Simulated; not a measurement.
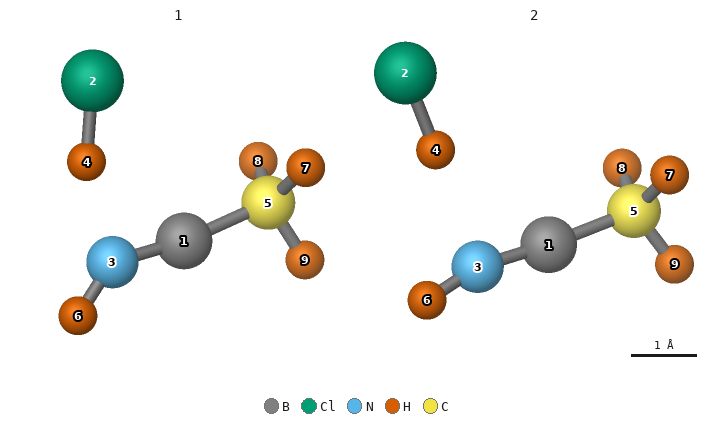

Two geometries of CH₅BClN (started from a transition state, displaced along its imaginary mode), drawn at one scale. One is the start of a relaxation, the other its converged end. A ball-and-stick model, seen at a tilt.

Level of theory: RKS PBE0-D4/def2-TZVP. Set-up: force threshold 0.005 eV/Å; at most 200 steps.

**Which of the two is the end point?**

Structure 2 is the relaxed one. The largest move after the best rigid fit is that of Cl2, 0.74 Å. By element the largest moves are Cl 0.74 Å, H 0.27 Å, C 0.21 Å, N 0.17 Å, B 0.16 Å. Some distances before and after: Cl2–H4 1.254 → 1.306 Å, N3–H6 1.006 → 0.993 Å, B1–C5 1.536 → 1.528 Å, B1–N3 1.251 → 1.246 Å. Among the angles between lasting bonds that change: B1–N3–H6 139.6° → 164.5°, B1–C5–H9 103.3° → 110.8°, N3–B1–C5 172.5° → 176.0°. After 12 accepted moves (13 points after the start) the energy has fallen by 0.375 eV. Largest force component: 2 eV/Å at the start, 0.001 eV/Å at the end. The line search rejected the trial step at point 7 of the run. Cost: 28 s on 4 threads of Arm Neoverse V1, on a shared host.
